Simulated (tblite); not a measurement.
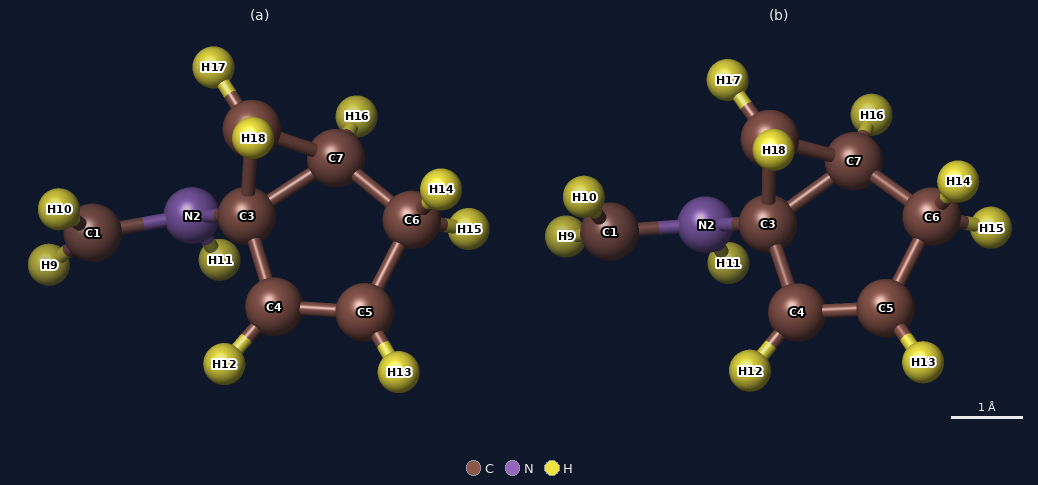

The structure of C7H10N (multiplicity 2) before (left) and after (right) a relaxation, at one scale.

The picture is a ball-and-stick view, seen at a tilt.

Level of theory: GFN2-xTB geometry optimisation, gas phase in tblite 0.8.0. 

Q: What changed between the two?

A: The energy falls by 0.377 eV in 84 geometry steps. An H atom moves most after the best rigid fit: 0.41 Å. By element the largest moves are H 0.41 Å, N 0.16 Å, C 0.15 Å. Among the contacts that change: C–N 1.462 → 1.390 Å, C–N 1.477 → 1.420 Å, C–C 1.462 → 1.490 Å, C–H 1.095 → 1.073 Å. Bond angles that change, for instance: C–N–C 111.1° → 119.2°, N–C–H 121.9° → 116.3°, C–C–C 119.9° → 114.3°.

Run time: the GFN2-xTB geometry optimisation behind this (18 atoms in its input) took 0.5 s (wall time) on one thread of Arm Neoverse V1, with a peak memory of 0.18 GiB. The host was shared with other jobs.
